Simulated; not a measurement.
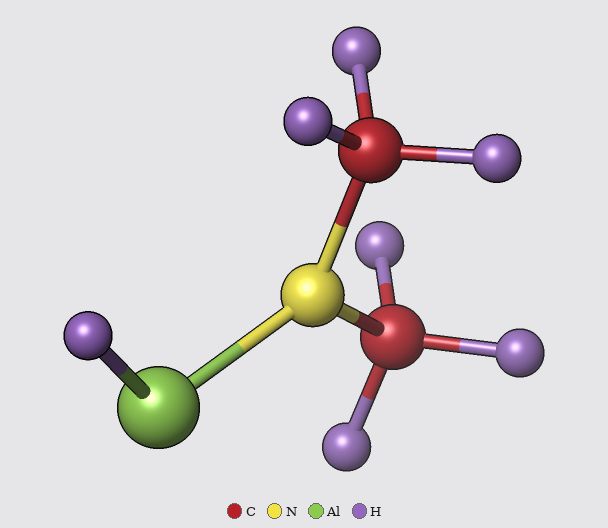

The picture shows the input geometry.

Input file:

```yaml
crystal:
  periodic: [false, false, false]
  atoms:
    - {symbol: C, position_ang: [-0.490438, 1.295211, -0.273981]}
    - {symbol: N, position_ang: [-0.251496, -0.125191, -0.202722]}
    - {symbol: C, position_ang: [0.881284, -0.449914, 0.632061]}
    - {symbol: Al, position_ang: [-1.228882, -1.356131, -1.040450]}
    - {symbol: H, position_ang: [0.375821, 1.831042, -0.687783]}
    - {symbol: H, position_ang: [-0.691724, 1.722048, 0.719011]}
    - {symbol: H, position_ang: [-1.351942, 1.511736, -0.910971]}
    - {symbol: H, position_ang: [0.736538, -0.096118, 1.662972]}
    - {symbol: H, position_ang: [1.038468, -1.530402, 0.667746]}
    - {symbol: H, position_ang: [1.804919, 0.012829, 0.255673]}
    - {symbol: H, position_ang: [-0.757149, -2.872109, -0.800958]}
basis:
  gaussian: {orbitals: def2-SVP}
magnetization: {spin_polarized: true, initial_magnetization: 1}
hamiltonian: {xc: {name: r2SCAN}, dispersion: d3bj}
md: {timestep: 0.5 fs, n_steps: 30, ensemble: nvt_langevin, temperature: 1500, initial_velocities: maxwell_boltzmann, friction: 0.01, seed: 976}
```

Command:

```sh
dft run in.yaml --threads 4 --pin off --events-out ev --progress --plain --max-ram 10444MiB
```

Output (its end):

```
mean field -10265.62904155 eV, -377.2549089838 hartree, gradient 2.4e-5 eV, S^2 0.754269; 0 other end points of the search recorded, 0 dependent functions left out
the calculation of the forces begins
reference -10265.62905577 eV, -377.2549095061 hartree; 20, 19 occupied and 75, 76 virtual orbitals, 1087 factors
1087 factors; their error is unknown
mean field -10265.62904155 eV, -377.2549089838 hartree, gradient 2.9e-5 eV, S^2 0.754269; 1 other end points of the search recorded, 0 dependent functions left out
the calculation of the forces begins
reference -10265.62905577 eV, -377.2549095061 hartree; 20, 19 occupied and 75, 76 virtual orbitals, 1087 factors
md step    30: t =    15.00 fs  T =   803.6 K  F+E_penalty+E_count = -10265.68959428 eV  E_kin = 1.142637 eV  (36 SCF iters)
Total energy: -10265.68960849 eV, -377.2571347777 hartree
Atom 0 at    -0.320780     1.259119    -0.337465 Å, force     1.711954     1.104907     0.306002 eV/Å
Atom 1 at    -0.303169    -0.204370    -0.122064 Å, force     1.180824     3.196180     0.055290 eV/Å
Atom 2 at     0.898519    -0.537626     0.630839 Å, force     0.201012    -1.403946    -1.318652 eV/Å
Atom 3 at    -1.228740    -1.345916    -1.049056 Å, force    -0.959522    -0.585821    -0.602725 eV/Å
Atom 4 at     0.712573     1.630663    -0.874370 Å, force    -2.221569    -0.652010     1.266391 eV/Å
Atom 5 at    -0.471777     1.876077     0.632003 Å, force     0.655296    -0.963799    -0.892029 eV/Å
Atom 6 at    -1.144063     1.654341    -0.938421 Å, force    -0.331600    -0.477707    -0.550382 eV/Å
Atom 7 at     0.699818    -0.572057     1.702661 Å, force     0.280813    -0.364949     0.407338 eV/Å
Atom 8 at     1.389619    -1.440514     0.159204 Å, force    -0.753903    -0.083743     1.175172 eV/Å
Atom 9 at     1.711933     0.141560     0.415028 Å, force     0.270509     1.139456     0.147779 eV/Å
Atom 10 at    -1.056144    -2.679511    -0.265582 Å, force    -0.033813    -0.908568     0.005814 eV/Å
Dipole moment:     0.149847     0.229512    -0.045766 e Å
```

The run converged.

The calculation behind this (11 atoms in its input) took 1.7 min of wall time on 4 threads of Arm Neoverse V1. The host was shared, so the time is rough. The program was a development build.
